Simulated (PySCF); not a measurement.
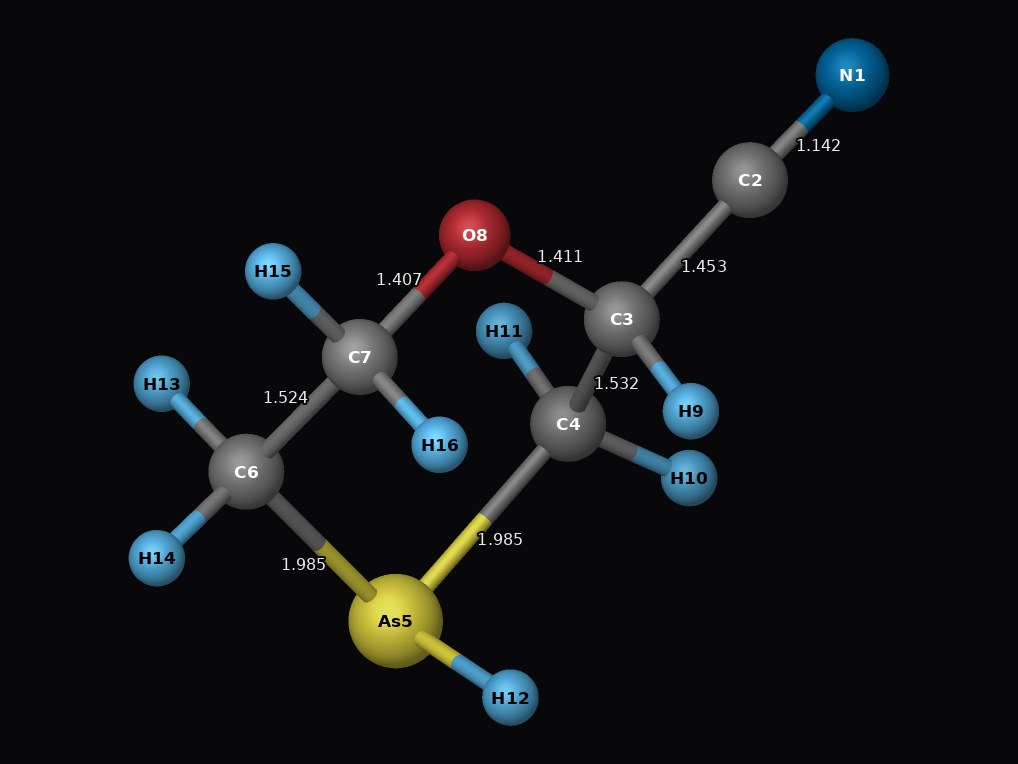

Bond lengths are marked in Å; every bond is drawn as one stick. The geometry was computed by an optimisation with GFN2-xTB. No frequency run is at hand to confirm it as a minimum.

> Assign a bond order to each marked bond.

N1–C2 triple; C2–C3 single; C3–C4 single; C3–O8 single; C4–As5 single; As5–C6 single; C6–C7 single; C7–O8 single.

> Write the SMILES.

N#C[C@@H]1C[AsH]CCO1

Time and hardware: the TDDFT wB97X-D/def2-SVPD run behind this (16 atoms in its input) needed 2.1 min of wall time on one thread of Intel Xeon at 2.7 GHz, with a peak memory of 1.1 GiB. The host was shared with other jobs.
